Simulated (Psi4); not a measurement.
**UHF/6-311+G(d,p) (ints tolerance 1e-10, sweep point 5) run of SiHCl2O (SMILES [O][SiH](Cl)Cl)**

What is the vertical doublet–quartet gap of SiHCl2O at UHF/6-311+G** (ints tolerance 1e-10, sweep point 5)? 

The calculation is run with Psi4 1.11.

4 further runs of the same task are left out: 4 set aside as unsound or not needed.

## Step 1: The system as given

SiHCl2O has 5 atoms, charge 0, and is taken as a doublet. As SMILES, `[O][SiH](Cl)Cl`. Geometry: relaxed at PBE0-D4/def2-TZVP.

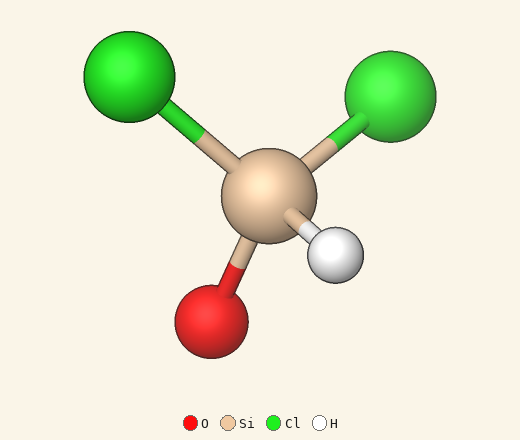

Viewed from a chosen angle; oxygen red, silicon light orange, chlorine green, hydrogen white.

## Step 2: A single-point energy at UHF/6-311+G(d,p) (ints tolerance 1e-10, sweep point 5)

Contents of input.dat:

```
memory 1.6 GB

molecule {
  0 2
  O      0.17404378    -1.35871308     2.86690350
  Si     0.15930391    -0.07558904     0.02815692
  Cl    -0.98964957     3.58027512     0.11489535
  Cl    -2.10156442    -1.99573976    -2.39957423
  H      2.85197467    -0.28931707    -0.68842723
  units au
  symmetry c1
}

set basis 6-311+G**
set reference uhf
set puream true
set scf_type direct
set ints_tolerance 1e-10
set maxiter 100

e_tot, wfn = energy('hf', return_wfn=True)
print_variables()
```

The run is started by

```bash
$ psi4 -n 1 input.dat output.dat
```

output.dat:

```text
[...]
  Running in c1 symmetry.
[...]
  Nuclear repulsion =  266.665462402064918
[...]
  Multiplicity = 2
[...]
  Nalpha       = 29
  Nbeta        = 28
[...]
    Number of basis functions: 118
[...]
   @DF-UHF iter   1: -1283.13828516640569   -3.21095e-01   5.68274e-03 DIIS/ADIIS
[...]
   @UHF iter  16: -1283.50860855819519   -7.64494e-08   6.62682e-07 DIIS
[...]
   @S^2 Observed:                7.562911998E-01
[...]
    Orbital Energies [Eh]
    ---------------------
    Alpha Occupied:
       1A   -104.859043     2A   -104.859038     3A    -68.907215
       4A    -20.658236     5A    -10.587010     6A    -10.587003
       7A     -8.055157     8A     -8.055150     9A     -8.052502
      10A     -8.052497    11A     -8.052419    12A     -8.052413
      13A     -6.246003    14A     -4.353918    15A     -4.353844
      16A     -4.352614    17A     -1.412521    18A     -1.148014
      19A     -1.118743    20A     -0.751965    21A     -0.703000
      22A     -0.630857    23A     -0.626312    24A     -0.570711
      25A     -0.554162    26A     -0.514748    27A     -0.493745
      28A     -0.489267    29A     -0.479237
    Alpha Virtual:
[...]
  @UHF Final Energy: -1283.50860855819519
   => Energetics <=
    Nuclear Repulsion Energy =            266.6654624020649180
    One-Electron Energy =               -2306.1809536431665038
    Two-Electron Energy =                 756.0068826829065074
    Total Energy =                      -1283.5086085581951920
  UHF NO Occupations:
  HONO-2 :   27  A 1.9992592
  HONO-1 :   28  A 1.9986135
[...]
 Multipole Moments:
 ------------------------------------------------------------------------------------
     Multipole            Electronic (a.u.)      Nuclear  (a.u.)        Total (a.u.)
 ------------------------------------------------------------------------------------
 L = 1.  Multiply by 2.5417464519 to convert [e a0] to [Debye]
 Dipole X            :         -2.1519978            2.5234885            0.3714907
 Dipole Y            :          0.8477707           -0.7906295            0.0571412
 Dipole Z            :         -0.9285476            0.6373724           -0.2911752
 Magnitude           :                                                    0.4754508
[...]
```

Run time: 8.7 s. Hardware: 1 thread of Intel Xeon Platinum 8375C at 2.90GHz (Ice Lake), shared host; peak memory 0.26 GiB.

## Step 3: The quartet at the same level

Contents of cl2hosi.inp:

```
memory 1600 mb

molecule geom {
  0 4
  O      0.17404378    -1.35871308     2.86690350
  Si     0.15930391    -0.07558904     0.02815692
  Cl    -0.98964957     3.58027512     0.11489535
  Cl    -2.10156442    -1.99573976    -2.39957423
  H      2.85197467    -0.28931707    -0.68842723
  units bohr
  symmetry c1
}

set {
  basis          6-311+G**
  reference      uhf
  puream         true
  scf_type       direct
  ints_tolerance 1e-10
  maxiter        100
}

energy_value = energy("hf")
print_variables()
```

The run is started by

```bash
$ psi4 -i cl2hosi.inp -o cl2hosi.out -n 1
```

cl2hosi.out:

```text
[...]
  Running in c1 symmetry.
[...]
  Nuclear repulsion =  266.665462402064918
[...]
  Multiplicity = 4
[...]
  Nalpha       = 30
  Nbeta        = 27
[...]
    Number of basis functions: 118
[...]
   @DF-UHF iter   1: -1282.81307128857839    4.11914e-03   5.66542e-03 DIIS/ADIIS
[...]
   @UHF iter  29: -1283.18826631381012   -6.76384e-08   7.39094e-07 DIIS
[...]
   @S^2 Observed:                3.780757465E+00
[...]
    Orbital Energies [Eh]
    ---------------------
    Alpha Occupied:
       1A   -104.914905     2A   -104.914772     3A    -68.837943
       4A    -20.644630     5A    -10.643244     6A    -10.643112
       7A     -8.121003     8A     -8.120862     9A     -8.107411
      10A     -8.107281    11A     -8.104002    12A     -8.103874
      13A     -6.190309    14A     -4.295659    15A     -4.293389
      16A     -4.289419    17A     -1.400096    18A     -1.214360
      19A     -1.191486    20A     -0.769653    21A     -0.700156
      22A     -0.651081    23A     -0.639245    24A     -0.602995
      25A     -0.589977    26A     -0.565522    27A     -0.564302
      28A     -0.536588    29A     -0.509696    30A     -0.147656
    Alpha Virtual:
[...]
  @UHF Final Energy: -1283.18826631381012
   => Energetics <=
    Nuclear Repulsion Energy =            266.6654624020649180
    One-Electron Energy =               -2305.3029424094529531
    Two-Electron Energy =                 755.4492136935781446
    Total Energy =                      -1283.1882663138098906
  UHF NO Occupations:
  HONO-2 :   28  A 1.0000000
  HONO-1 :   29  A 1.0000000
[...]
 Multipole Moments:
 ------------------------------------------------------------------------------------
     Multipole            Electronic (a.u.)      Nuclear  (a.u.)        Total (a.u.)
 ------------------------------------------------------------------------------------
 L = 1.  Multiply by 2.5417464519 to convert [e a0] to [Debye]
 Dipole X            :         -2.6006326            2.5234885           -0.0771441
 Dipole Y            :          0.9616113           -0.7906295            0.1709818
 Dipole Z            :         -0.9858021            0.6373724           -0.3484297
 Magnitude           :                                                    0.3957136
[...]
```

Wall time 9.6 s (1 thread of Intel Xeon Platinum 8375C at 2.90GHz (Ice Lake), shared host); peak memory 0.25 GiB.

## Step 4: What came out

At UHF/6-311+G** (ints tolerance 1e-10, sweep point 5):

```
                                        quantity           value
                           doublet: total energy  -1283.50861 Eh
                          doublet: dipole moment          1.21 D
     doublet: HOMO energy (highest over α and β)       -12.99 eV
      doublet: LUMO energy (lowest over α and β)         0.25 eV
                                   doublet: ⟨S²⟩           0.756
                           quartet: total energy  -1283.18827 Eh
                          quartet: dipole moment          1.01 D
     quartet: HOMO energy (highest over α and β)        -4.02 eV
                                   quartet: ⟨S²⟩           3.781
vertical energy of the quartet above the doublet        8.717 eV
```

At this shape the quartet lies 8.72 eV (841 kJ/mol) above the doublet.
